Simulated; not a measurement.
**GeNO (doublet): trial inputs and their diagnosis**

2 inputs are run for GeNO (doublet) as typed; the log has to tell whether the result can be used and what must change.

Program: an electronic-structure code, Gaussian basis. Level of theory: the settings change from run to run. These are calculated values, not measurements.

27 further runs of the same task are left out: 12 that didn't finish, 15 set aside as unsound or not needed.

## 1. The geometry

The geometry is a PBE0/def2-TZVP stationary point (not a proven minimum) of the parent state, kept for this charge and spin. No spin-orbit coupling is included. The filled d shell of Ge may be among the frozen orbitals whatever the setting's name suggests; the logs give the count.

3 atoms, charge 0, spin multiplicity 2.

Atoms are counted from 1 here; the program's logs count them from 0.

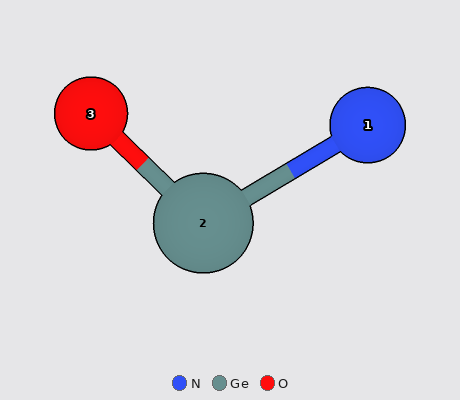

The structure; nitrogen blue, germanium teal, oxygen red; atoms are numbered from 1 in the order of the file.

Coordinates:

```xyz
3

N     0.00000   -0.65590    1.70096
Ge    0.00000    0.31902   -0.06225
O     0.00000   -0.87418   -1.20648
```

## 2. Attempt 1

Input file in.yaml:

```yaml
crystal:
  periodic: [false, false, false]
  atoms:
    - {symbol: N, position_ang: [0.000000, -0.655903, 1.700962]}
    - {symbol: Ge, position_ang: [0.000000, 0.319017, -0.062250]}
    - {symbol: O, position_ang: [0.000000, -0.874178, -1.206483]}
basis:
  gaussian: {orbitals: 6-31G}
magnetization: {spin_polarized: true, initial_magnetization: 2}
hamiltonian: {xc: hf}
accuracy: high
output: {forces: true, orbitals: {seedname: orbitals}}
```

The run is started by

```bash
> dft run in.yaml --threads 1 --pin off --events-out ev --progress --plain --max-ram 2393MiB
```

Standard output:

```text
Error: a molecule whose nuclei and cores have a total charge of 47 cannot have a net charge of 0 together with 2 unpaired electrons
```

It took 0.03 s on 1 thread of Arm Neoverse V1, shared host.

Diagnosis: The run was refused. The number of unpaired electrons doesn't fit the electron count. To mend it, make charge and initial_magnetization agree.

## 3. Attempt 2

Input file in.yaml:

```yaml
crystal:
  periodic: [false, false, false]
  atoms:
    - {symbol: N, position_ang: [0.000000, -0.655903, 1.700962]}
    - {symbol: Ge, position_ang: [0.000000, 0.319017, -0.062250]}
    - {symbol: O, position_ang: [0.000000, -0.874178, -1.206483]}
basis:
  gaussian: {orbitals: STO-3G}
magnetization: {spin_polarized: false, initial_magnetization: 2}
correlation: {method: fic_mrcisd_q_relaxed, electrons: valence, active_space: {window: {electrons: 5, orbitals: 3}, states: [{multiplicity: 2, weights: [0.5, 1, 0.5]}], root: 2}}
```

Same command.

Standard output:

```text
Error: a molecule whose nuclei and cores have a total charge of 47 cannot have a net charge of 0 together with 2 unpaired electrons
```

Wall time 0.03 s (1 thread of Arm Neoverse V1, shared host).

What is wrong: The run was refused. The number of unpaired electrons doesn't fit the electron count. To mend it, make charge and initial_magnetization agree.

## 4. How the runs ended

| attempt | level | ended | cause | time |
| --- | --- | --- | --- | --- |
| 1 | HF/6-31G | refused | the number of unpaired electrons doesn't fit the electron count | 0.03 s |
| 2 | MRCISD+Q(relaxed)(5,3)/STO-3G | refused | the number of unpaired electrons doesn't fit the electron count | 0.03 s |

2 refused.
